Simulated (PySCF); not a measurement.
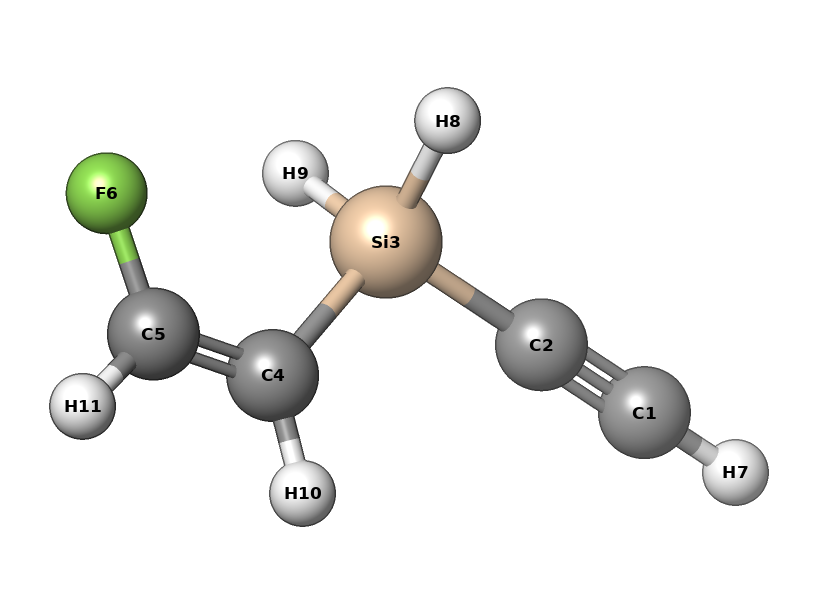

The geometry was computed by an optimisation with PBE0-D3(BJ)/def2-SVP. No frequency run is at hand to confirm it as a minimum. Level of theory: delta-SCF UKS PBE, pcX-2 on the ionised atom, pcseg-1 elsewhere, spin-free X2C (PySCF 2.14.0).

Give the core-electron binding energies (to vacuum; p and d levels without spin–orbit splitting) of C1 1s, C2 1s, Si3 1s, Si3 2p, C4 1s, C5 1s, F6 1s.

```csv
atom,level,binding energy (eV)
C1,1s,289.7
C2,1s,289.6
Si3,1s,1843.6
Si3,2p,106.6
C4,1s,289.5
C5,1s,292.1
F6,1s,692.2
```

The PySCF run behind this (11 atoms in its input) needed 26 s of wall time on one thread of Arm Neoverse V1, with a peak memory of 0.56 GiB. The host was shared, so the time is rough.
